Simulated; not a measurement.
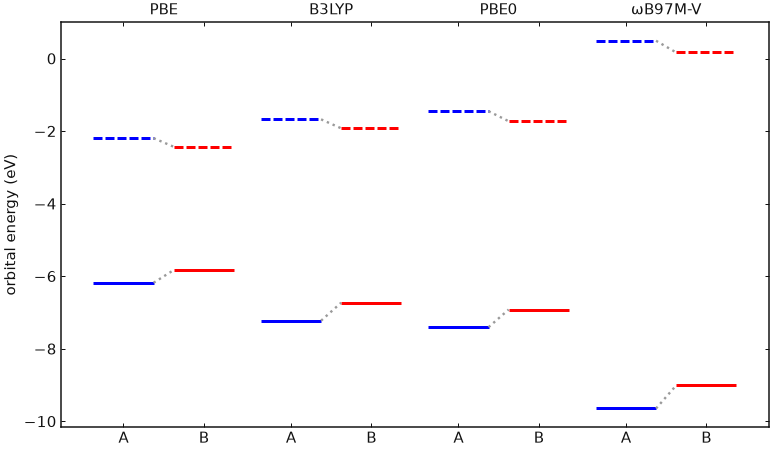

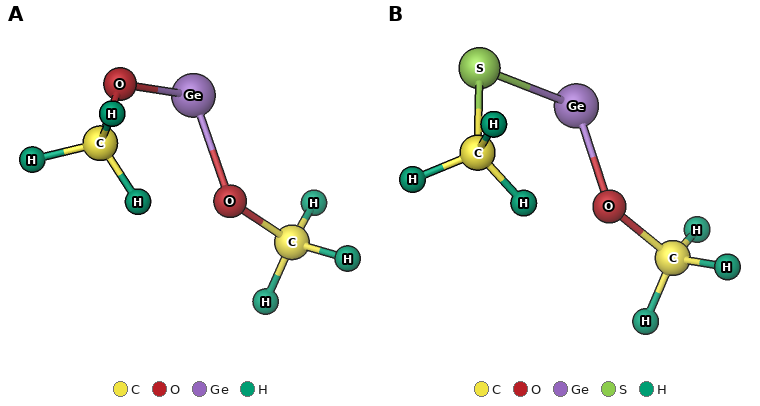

One change: A, C₂H₆GeO₂ (SMILES C[O][Ge][O]C), becomes B, C₂H₆GeOS (SMILES C[O][Ge][S]C). CH₃O (bound through O) on Ge is replaced by CH₃S (bound through S). HOMO (solid) and LUMO (dashed) computed in def2-TZVPP at PBE0-D4/def2-TZVP geometries, both minima by their frequencies, gas phase. Empty levels above zero depend strongly on the basis.

Q: What does the change do to HOMO and LUMO?

A: PBE: the HOMO rises by 0.35 eV, the LUMO falls by 0.24 eV, and the separation goes from 3.99 to 3.40 eV. B3LYP: the HOMO rises by 0.50 eV, the LUMO falls by 0.25 eV, and the separation goes from 5.55 to 4.81 eV. PBE0: the HOMO rises by 0.49 eV, the LUMO falls by 0.28 eV, and the separation goes from 5.95 to 5.19 eV. ωB97M-V: the HOMO rises by 0.64 eV, the LUMO falls by 0.32 eV, and the separation goes from 10.14 to 9.18 eV.

Q: Do the functionals agree on the effect?

A: They agree on the direction for both levels; the HOMO shift lies between 0.35 and 0.64 eV and the LUMO shift between −0.32 and −0.24 eV, while the separations themselves differ by up to 6.2 eV between functionals.

Caveats: one conformer of each flexible molecule.
